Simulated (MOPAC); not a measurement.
# A workflow on C2H7BFN (SMILES CBC(N)F)

Wanted: a structure relaxation (singlet C2H7BFN, PM6-DH2), then vibrational wavenumbers (singlet C2H7BFN, PM6-DH2), then the charge distribution (singlet C2H7BFN, PM6-DH2), then the excited states (singlet C2H7BFN, INDO/S(20 orbitals)), then the energy (doublet C2H7BFN+, PM6-DH2), then a geometry optimisation (doublet C2H7BFN+, PM6-DH2) of C2H7BFN. 

The results are computed with MOPAC 23.2.5.

5 further runs of the same task are left out: 2 that didn't finish, 3 set aside as unsound or not needed.

## Step 1: Starting point

C2H7BFN has 12 atoms, charge 0, and is taken as a singlet. SMILES: `CBC(N)F`. All atoms were displaced at random from a relaxed shape. The run starts from this shape.

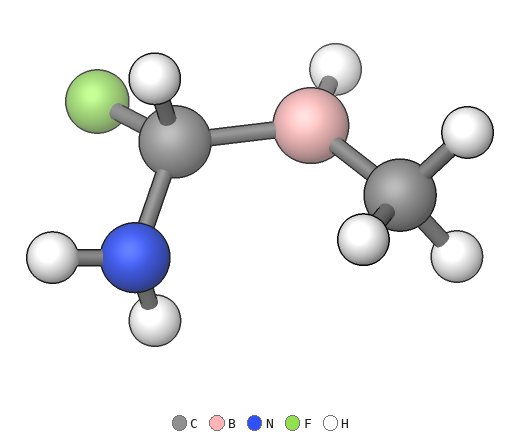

Viewed from a chosen angle; carbon grey, boron pink, nitrogen blue, fluorine green, hydrogen white.

## Step 2: A geometry optimisation at PM6-DH2 (run 1)

Input file job.mop:

```
PM6-DH2 GNORM=0.5 CYCLES=300 LBFGS PRECISE THREADS=1 AUX(PRECISION=6)


C     -1.410715 1    -0.552064 1     0.613910 1
B     -0.111305 1     0.197343 1     0.963498 1
C      0.846201 1     0.652212 1    -0.209148 1
N      0.857636 1    -0.169124 1    -1.456263 1
F      2.179449 1     1.003803 1     0.178623 1
H     -2.262247 1    -0.051508 1     1.137724 1
H     -1.508146 1    -1.566198 1     1.014033 1
H     -1.693600 1    -0.550375 1    -0.466646 1
H      0.289347 1     0.347366 1     2.049659 1
H      0.440977 1     1.641052 1    -0.552009 1
H      1.192686 1    -1.118369 1    -1.189252 1
H      1.419694 1     0.215883 1    -2.133838 1
```

On the command line:

```
$ mopac job.mop
```

job.out:

```text
MOPAC v23.2.5
PM6-DH2 CALCULATION RESULTS

 *  PM6-DH2    - CORRECT DISPERSION AND HYDROGEN BOND TERMS USING PM6-DH2
 *  PRECISE    - TIGHTER CRITERIA TO BE USED
 *  LBFGS      - USE THE LBFGS GEOMETRY OPTIMIZER
 *  THREADS=1  - MULTI-THREADING NOT USED
 *  CYCLES=    - DO A MAXIMUM OF 300 STEPS
 *  GNORM      - EXIT WHEN GRADIENT NORM DROPS BELOW 0.500
 *  AUX        - OUTPUT AUXILIARY INFORMATION
PM6-DH2 GNORM=0.5 CYCLES=300 LBFGS PRECISE THREADS=1 AUX(PRECISION=6)

   ATOM   CHEMICAL          X               Y               Z
  NUMBER   SYMBOL      (ANGSTROMS)     (ANGSTROMS)     (ANGSTROMS)

     1       C         -1.41071500  *  -0.55206400  *   0.61391000  *
     2       B         -0.11130500  *   0.19734300  *   0.96349800  *
     3       C          0.84620100  *   0.65221200  *  -0.20914800  *
     4       N          0.85763600  *  -0.16912400  *  -1.45626300  *
     5       F          2.17944900  *   1.00380300  *   0.17862300  *
     6       H         -2.26224700  *  -0.05150800  *   1.13772400  *
     7       H         -1.50814600  *  -1.56619800  *   1.01403300  *
     8       H         -1.69360000  *  -0.55037500  *  -0.46664600  *
     9       H          0.28934700  *   0.34736600  *   2.04965900  *
    10       H          0.44097700  *   1.64105200  *  -0.55200900  *
    11       H          1.19268600  *  -1.11836900  *  -1.18925200  *
    12       H          1.41969400  *   0.21588300  *  -2.13383800  *

          CARTESIAN COORDINATES

    NO.       ATOM           X           Y           Z

     1         C         -1.4107     -0.5521      0.6139
     2         B         -0.1113      0.1973      0.9635
     3         C          0.8462      0.6522     -0.2091
     4         N          0.8576     -0.1691     -1.4563
     5         F          2.1794      1.0038      0.1786
     6         H         -2.2622     -0.0515      1.1377
     7         H         -1.5081     -1.5662      1.0140
     8         H         -1.6936     -0.5504     -0.4666
     9         H          0.2893      0.3474      2.0497
    10         H          0.4410      1.6411     -0.5520
    11         H          1.1927     -1.1184     -1.1893
    12         H          1.4197      0.2159     -2.1338

           Empirical Formula: C2 H7 N B F  =    12 atoms

      MOLECULAR POINT GROUP   :   C1

      RHF CALCULATION, NO. OF DOUBLY OCCUPIED LEVELS = 15

          Geometry optimization using L-BFGS
 CYCLE:     1 TIME:   0.004 TIME LEFT:  2.00D  GRAD.:   117.741 HEAT: -44.36542
 CYCLE:     2 TIME:   0.000 TIME LEFT:  2.00D  GRAD.:   116.181 HEAT: -44.50313
 CYCLE:     3 TIME:   0.004 TIME LEFT:  2.00D  GRAD.:    28.929 HEAT: -50.60481
 CYCLE:     4 TIME:   0.004 TIME LEFT:  2.00D  GRAD.:   116.199 HEAT: -44.50324
 CYCLE:     5 TIME:   0.004 TIME LEFT:  2.00D  GRAD.:    28.931 HEAT: -50.60517
 CYCLE:     6 TIME:   0.000 TIME LEFT:  2.00D  GRAD.:    22.826 HEAT: -51.16858
 CYCLE:     7 TIME:   0.004 TIME LEFT:  2.00D  GRAD.:    24.228 HEAT: -51.85978
 CYCLE:     8 TIME:   0.000 TIME LEFT:  2.00D  GRAD.:    22.795 HEAT: -51.99957
 CYCLE:     9 TIME:   0.004 TIME LEFT:  2.00D  GRAD.:     8.081 HEAT: -52.17019
 CYCLE:    10 TIME:   0.004 TIME LEFT:  2.00D  GRAD.:     4.380 HEAT: -52.22652
 CYCLE:    11 TIME:   0.000 TIME LEFT:  2.00D  GRAD.:     3.788 HEAT: -52.27696
 CYCLE:    12 TIME:   0.004 TIME LEFT:  2.00D  GRAD.:     7.919 HEAT: -52.28143
 CYCLE:    13 TIME:   0.000 TIME LEFT:  2.00D  GRAD.:     2.353 HEAT: -52.29873
 CYCLE:    14 TIME:   0.004 TIME LEFT:  2.00D  GRAD.:     1.454 HEAT: -52.30364
 CYCLE:    15 TIME:   0.004 TIME LEFT:  2.00D  GRAD.:     1.623 HEAT: -52.30941
 CYCLE:    16 TIME:   0.000 TIME LEFT:  2.00D  GRAD.:     1.299 HEAT: -52.31388
 CYCLE:    17 TIME:   0.004 TIME LEFT:  2.00D  GRAD.:     2.439 HEAT: -52.31858
 CYCLE:    18 TIME:   0.004 TIME LEFT:  2.00D  GRAD.:     2.138 HEAT: -52.32092
 CYCLE:    19 TIME:   0.000 TIME LEFT:  2.00D  GRAD.:     0.818 HEAT: -52.32305
 CYCLE:    20 TIME:   0.004 TIME LEFT:  2.00D  GRAD.:     0.609 HEAT: -52.32394
 CYCLE:    21 TIME:   0.000 TIME LEFT:  2.00D  GRAD.:     0.673 HEAT: -52.32493
 CYCLE:    22 TIME:   0.004 TIME LEFT:  2.00D  GRAD.:     1.691 HEAT: -52.32542
 CYCLE:    23 TIME:   0.004 TIME LEFT:  2.00D  GRAD.:     0.517 HEAT: -52.32656
 CYCLE:    24 TIME:   0.000 TIME LEFT:  2.00D  GRAD.:     0.361 HEAT: -52.32690

 -------------------------------------------------------------------------------
 PM6-DH2 GNORM=0.5 CYCLES=300 LBFGS PRECISE THREADS=1 AUX(PRECISION=6)

     HERBERTS TEST WAS SATISFIED IN BFGS
     SCF FIELD WAS ACHIEVED

                              PM6-DH2 CALCULATION

          FINAL HEAT OF FORMATION =        -52.32690 KCAL/MOL =    -218.93573 KJ/MOL

          COSMO AREA              =        118.03 SQUARE ANGSTROMS
          COSMO VOLUME            =        104.10 CUBIC ANGSTROMS

          GRADIENT NORM           =          0.36140          =       0.10433 PER ATOM
          IONIZATION POTENTIAL    =         10.082098 EV
          HOMO LUMO ENERGIES (EV) =        -10.082 -0.049
          NO. OF FILLED LEVELS    =         15
          MOLECULAR WEIGHT        =         74.8924         POINT GROUP:  C1

          MOLECULAR DIMENSIONS (Angstroms)

            Atom       Atom       Distance
            H    12    H     6     4.99288
            F     5    H     8     3.31560
            H    10    H     7     2.83921

          SCF CALCULATIONS        =         25

          WALL-CLOCK TIME         =      0.070 SECONDS
          COMPUTATION TIME        =      0.072 SECONDS

   ATOM   CHEMICAL          X               Y               Z
  NUMBER   SYMBOL      (ANGSTROMS)     (ANGSTROMS)     (ANGSTROMS)

     1       C         -1.45203753  *  -0.52550694  *   0.62754171  *
     2       B         -0.08647539  *   0.15276129  *   0.94436686  *
     3       C          0.81247040  *   0.69199422  *  -0.26210882  *
     4       N          0.87476919  *  -0.18047867  *  -1.43265225  *
     5       F          2.09024123  *   0.91904798  *   0.22885600  *
     6       H         -2.26071999  *  -0.00648894  *   1.14810210  *
     7       H         -1.41928495  *  -1.55052279  *   1.01233694  *
     8       H         -1.68205884  *  -0.56521288  *  -0.43995519  *
     9       H          0.27266563  *   0.33027923  *   2.05884346  *
    10       H          0.41690470  *   1.70195631  *  -0.54927501  *
    11       H          1.21267072  *  -1.11207147  *  -1.21143224  *
    12       H          1.46083217  *   0.19426398  *  -2.17433236  *

                             CARTESIAN COORDINATES

   1    C       -1.452037531    -0.525506936     0.627541715
   2    B       -0.086475390     0.152761288     0.944366857
   3    C        0.812470403     0.691994216    -0.262108816
   4    N        0.874769195    -0.180478674    -1.432652254
   5    F        2.090241230     0.919047977     0.228855996
   6    H       -2.260719991    -0.006488944     1.148102101
   7    H       -1.419284952    -1.550522787     1.012336943
   8    H       -1.682058844    -0.565212880    -0.439955186
   9    H        0.272665635     0.330279230     2.058843458
  10    H        0.416904701     1.701956312    -0.549275013
  11    H        1.212670722    -1.112071472    -1.211432237
  12    H        1.460832174     0.194263976    -2.174332357

           Empirical Formula: C2 H7 N B F  =    12 atoms

      MOLECULAR POINT GROUP   :   C1

                  EIGENVALUES
 -40.34797 -31.03247 -24.88690 -22.91639 -17.92047 -16.99120 -16.32198 -15.79312
 -15.25357 -14.08112 -13.84000 -13.23862 -11.57451 -10.87510 -10.08210  -0.04935
   2.16909   3.02273   3.39170   4.11094   5.17189   5.50191   5.75576   5.95639
   6.09510   6.72346   7.02803

              NET ATOMIC CHARGES AND DIPOLE CONTRIBUTIONS

  ATOM NO.   TYPE          CHARGE      No. of ELECS.   s-Pop       p-Pop
    1          C          -0.623956        4.6240     1.09367     3.53029
    2          B           0.205805        2.7942     1.10740     1.68679
    3          C           0.064167        3.9358     1.14818     2.78766
    4          N          -0.529339        5.5293     1.57894     3.95040
    5          F          -0.272615        7.2726     1.97385     5.29877
    6          H           0.172886        0.8271     0.82711
    7          H           0.176971        0.8230     0.82303
    8          H           0.178690        0.8213     0.82131
    9          H           0.051814        0.9482     0.94819
   10          H           0.135214        0.8648     0.86479
   11          H           0.219891        0.7801     0.78011
   12          H           0.220472        0.7795     0.77953
 DIPOLE           X         Y         Z       TOTAL
 POINT-CHG.    -1.806    -0.395     0.325     1.877
 HYBRID         1.037    -0.160    -0.357     1.108
 SUM           -0.769    -0.555    -0.033     0.949

          ATOMIC ORBITAL ELECTRON POPULATIONS

     Atom    s        px        py        pz
    1  C   1.09367   1.16821   1.16651   1.19557
    2  B   1.10740   0.62484   0.22513   0.83683
    3  C   1.14818   0.82565   1.02125   0.94076
    4  N   1.57894   1.61933   1.15576   1.17530
    5  F   1.97385   1.42309   1.97154   1.90413
    6  H   0.82711
    7  H   0.82303
    8  H   0.82131
    9  H   0.94819
   10  H   0.86479
   11  H   0.78011
   12  H   0.77953

 *                    *
 * JOB ENDED NORMALLY *
 *                    *

 TOTAL JOB TIME:             0.07 SECONDS

 == MOPAC DONE ==
```

It took 0.1 s on 1 thread of Arm Neoverse N1, shared host.

Step by step:

| step | energy from the first frame kept (eV) | largest force (eV/Å) |
| --- | --- | --- |
| 0 | 0.0000 | 3.0337 |
| 1 | -0.0060 | 2.9851 |
| 2 | -0.2706 | 0.5591 |
| 3 | -0.0060 | 2.9850 |
| 4 | -0.2706 | 0.5591 |
| 5 | -0.2950 | 0.4341 |
| 6 | -0.3250 | 0.7369 |
| 7 | -0.3310 | 0.6424 |
| 8 | -0.3384 | 0.2147 |
| 9 | -0.3409 | 0.0960 |
| 10 | -0.3431 | 0.0839 |
| 11 | -0.3433 | 0.2155 |
| 12 | -0.3440 | 0.0505 |
| 13 | -0.3442 | 0.0260 |
| 14 | -0.3445 | 0.0357 |
| 15 | -0.3447 | 0.0267 |
| 16 | -0.3449 | 0.0641 |
| 17 | -0.3450 | 0.0634 |
| 18 | -0.3451 | 0.0172 |
| 19 | -0.3451 | 0.0103 |
| 20 | -0.3452 | 0.0114 |
| 21 | -0.3452 | 0.0506 |
| 22 | -0.3452 | 0.0107 |
| 23 | -0.3452 | 0.0081 |

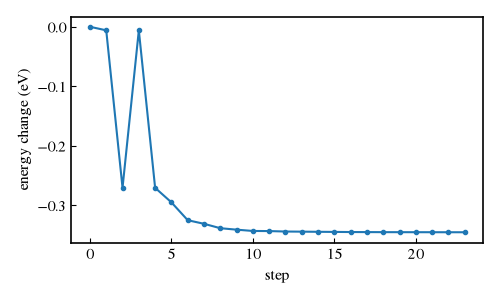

Energy along the run.

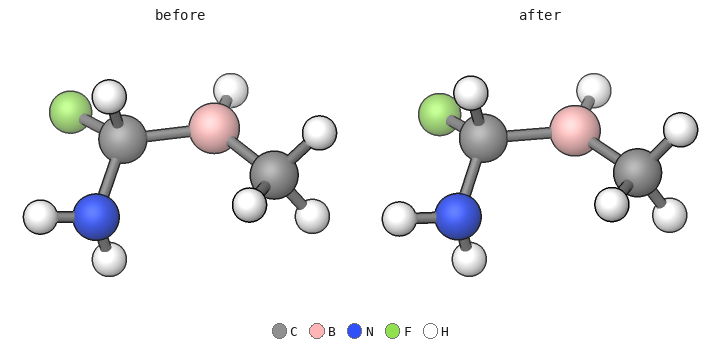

Before and after, at one scale.

After the run. Bond lengths: C1–B2 1.557 Å, B2–C3 1.598 Å, C3–N4 1.461 Å, C3–F5 1.388 Å, C1–H6 1.093 Å, C1–H7 1.095 Å, C1–H8 1.093 Å, B2–H9 1.184 Å, C3–H10 1.122 Å, N4–H11 1.015 Å, N4–H12 1.017 Å. Some angles: C1–B2–C3 119.1°, B2–C3–N4 115.3°, B2–C3–F5 107.8°, N4–C3–F5 110.0°, C1–B2–H9 121.5°, C3–B2–H9 119.3°, B2–C1–H6 110.2°, B2–C1–H7 108.1°, B2–C1–H8 113.5°, B2–C3–H10 107.4°.

## Step 3: The harmonic vibrations at PM6-DH2 (run 2)

Input file c2h7bfn.mop:

```
CHARGE=0 THERMO(300,900,200) FORCE PM6-DH2 THREADS=1 AUX(PRECISION=6)
C2H7BFN

C     -1.452038 +1    -0.525507 +1     0.627542 +1
B     -0.086475 +1     0.152761 +1     0.944367 +1
C      0.812470 +1     0.691994 +1    -0.262109 +1
N      0.874769 +1    -0.180479 +1    -1.432652 +1
F      2.090241 +1     0.919048 +1     0.228856 +1
H     -2.260720 +1    -0.006489 +1     1.148102 +1
H     -1.419285 +1    -1.550523 +1     1.012337 +1
H     -1.682059 +1    -0.565213 +1    -0.439955 +1
H      0.272666 +1     0.330279 +1     2.058843 +1
H      0.416905 +1     1.701956 +1    -0.549275 +1
H      1.212671 +1    -1.112071 +1    -1.211432 +1
H      1.460832 +1     0.194264 +1    -2.174332 +1
```

On the command line:

```
$ mopac c2h7bfn.mop
```

c2h7bfn.out (excerpt; [...] marks lines left out):

```text
MOPAC v23.2.5
PM6-DH2 CALCULATION RESULTS
[...]
           Empirical Formula: C2 H7 N B F  =    12 atoms
      MOLECULAR POINT GROUP   :   C1
[...]
 DIPOLE           X         Y         Z       TOTAL
 POINT-CHG.    -1.689    -0.655     0.489     1.877
 HYBRID         0.767     0.487    -0.635     1.108
 SUM           -0.923    -0.167    -0.146     0.949
          GRADIENT NORM =   0.36080
[...]
          ZERO POINT ENERGY      55.373 KCAL/MOL
[...]
 FREQUENCY            41.72         C  1 -- H  7         +31.3% (999.0%)      1.4%
[...]
 FREQUENCY            54.01         C  1 -- H  8         +21.8% (811.3%)      3.9%
[...]
 FREQUENCY          2770.94         C  1 -- H  8         +36.1% ( 57.9%)     97.0%
[...]
 FREQUENCY          2800.75         N  4 -- H 12         +63.0% ( 81.0%)     98.3%
[...]
 FREQUENCY          2837.73         N  4 -- H 11         +64.0% ( 78.8%)     98.7%
[...]
 FREQUENCY          2910.23         B  2 -- H  9         +97.5% ( 99.9%)    100.0%
[...]
 * JOB ENDED NORMALLY *
[...]
```

Run time: 0.22 s. Hardware: 1 thread of Arm Neoverse N1, shared host.

(Part 1 of 4 ends here.)
